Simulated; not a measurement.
# Stretching a chain: zigzag Os chain

Runs of a zigzag Os chain, by PBE; each point is a run of its own. Spin–orbit coupling is left out.

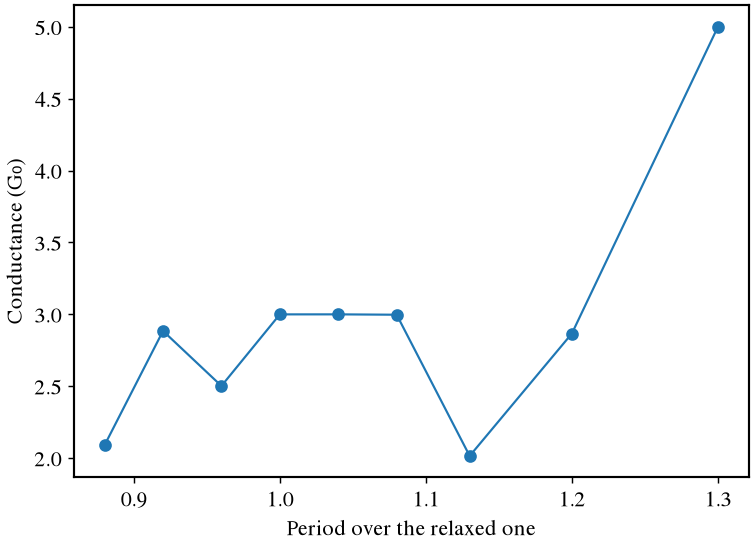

At the relaxed period the conductance is 3.00 G₀; squeezed to 0.88 of it the chain has 2.09 and drawn out to 1.30 it has 5.00. The sizes of the chain's magnetic moments add up to 0.0 μB a cell at 0.88 and 3.5 at 1.3. They change most between 1.2 and 1.3, from 0.0 to 3.5 μB, where the conductance goes from 2.87 to 5.00 G₀; runs started from other moments may change elsewhere. The atoms stay evenly spaced along the axis here, where a real chain might bend, pair up or break. The values count the open channels of a perfect chain, without contacts. Thermal smearing or an odd number of channels over both spins keeps some of them from being whole numbers.

| Period over the relaxed one | Conductance (G₀) |
| --- | --- |
| 0.88 | 2.09 |
| 0.92 | 2.88 |
| 0.96 | 2.50 |
| 1 | 3.00 |
| 1.04 | 3.00 |
| 1.08 | 3.00 |
| 1.13 | 2.02 |
| 1.2 | 2.87 |
| 1.3 | 5.00 |

Values given without a source come from calculations.

Measured cost of this study's runs, whether or not they are used above (SCF and transmission, PBE, spin-polarised, Os, 2 atoms, cutoff 420 eV), all on 4 threads of Arm Neoverse V2, shared host:

| k-mesh | wall time |
| --- | --- |
| 1×1×25 | 41 s |
| 1×1×24 | 49 s |
| 1×1×23 | 48 s |
| 1×1×22 | 58 s |
| 1×1×21 | 34 s |
| 1×1×20 | 34 s |
| 1×1×19 | 46 s |
| 1×1×18 | 55 s |
| 1×1×17 | 31 s |
